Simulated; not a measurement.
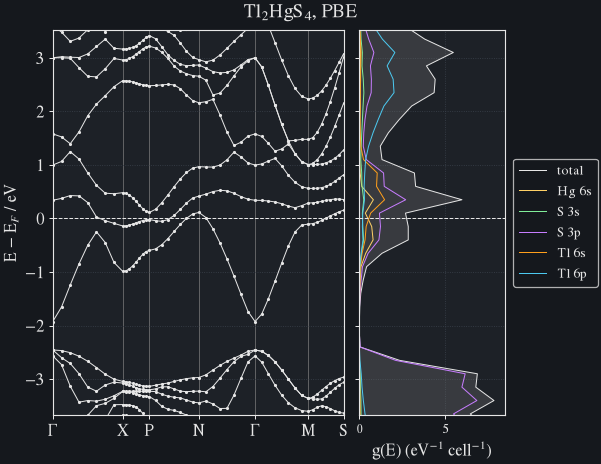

Simulated data, not a measurement (program: the program).

Band structure and density of states. Energies are counted from the Fermi level. The path runs straight from each named point to the next. The partial curves are projected on Löwdin-orthogonalised atomic shells.

This input was run:

```
crystal:
  lattice:
    - [0.0, 5.842387, 0.0]
    - [5.842387, 0.0, 0.0]
    - [2.921194, 2.921194, -5.427846]
  atoms:
    - { symbol: Hg, position: [0.0, 0.0, 0.0] }
    - { symbol: Tl, position: [0.5, 0.5, 0.0] }
    - { symbol: Tl, position: [0.75, 0.25, 0.5] }
    - { symbol: S, position: [0.4049, 0.4092, 0.7252] }
    - { symbol: S, position: [0.5908, 0.1301, 0.2748] }
    - { symbol: S, position: [0.8699, 0.8656, 0.7252] }
    - { symbol: S, position: [0.1344, 0.5951, 0.2748] }
  symmetry: { tolerance: 0.0003 }
kpoints:
  mp_grid: { grid: [7, 7, 6], shift: [0, 0, 0] }
  band_path:
    path:
      - [0.0, 0.0, 0.0]
      - [0.5, -0.5, 0.0]
      - [0.5, -0.5, 0.25]
      - [0.0, -0.5, 0.0]
      - [0.0, 0.0, 0.0]
      - [0.0, 0.0, 0.5]
      - [0.0, -0.35517764, 0.32241118]
    npoints: 8
magnetization:
  spin_polarized: false
scf:
  occupations: { method: fermi_dirac }
  lower_state_search: "off"
  max_iter: 200
hamiltonian:
  pseudopotentials: { kind: paw }
  xc: pbe
total_charge: -2
basis:
  ecutwfc: 420
  fft_grid_basis: typed
output:
  forces: true
  stress: true
  eigenvalues: true
  bader: true
  populations: true
  elf: true
  write_potential: true
  volumetric_format: npy
  dos:
    e_range: [-12, 8]
    de: 0.05
    projected: { site_lists: { Hg: [Hg], S: [S], Tl: [Tl] } }
checkpoint:
  read: saved_state
```

**Metal, semiconductor or insulator?**

A metal: 2 bands cross the Fermi level along this path.

**What is the density of states at the Fermi level?**

The density of states at the Fermi level is about 2.8 per eV and cell (mean within 0.25 eV), or 0.4 per atom.

**Which levels at M lie nearest to the Fermi level?**

At M the nearest levels lie 0.10 eV below and 0.29 eV above the Fermi level.

**By band count a gap could open at this filling. What closes it?**

The last band that the electron count would fill rises to 0.15 eV above the Fermi level at S, leaving holes there, and the next band dips to 0.14 eV below it at X, holding electrons: an overlap of 0.30 eV, small enough to call it a semimetal.

**What carries the states at the Fermi level?**

By projected weight, the states within 0.3 eV of the Fermi level are S 3p (45 %), Hg 6s (20 %) and Tl 6s (20 %).

The structure was built from a prototype or by substitution, so it need not be a known phase. The atoms aren't at rest in this cell (largest force 1.7 eV/Å), so the relaxed material can differ. The cell carries a charge of -2 e on a uniform background. Spin-orbit coupling is left out, which matters for Tl and Hg.

The run behind this (7 atoms in its input) took 4 min of wall time on one thread (processor not recorded). The program was a development build.
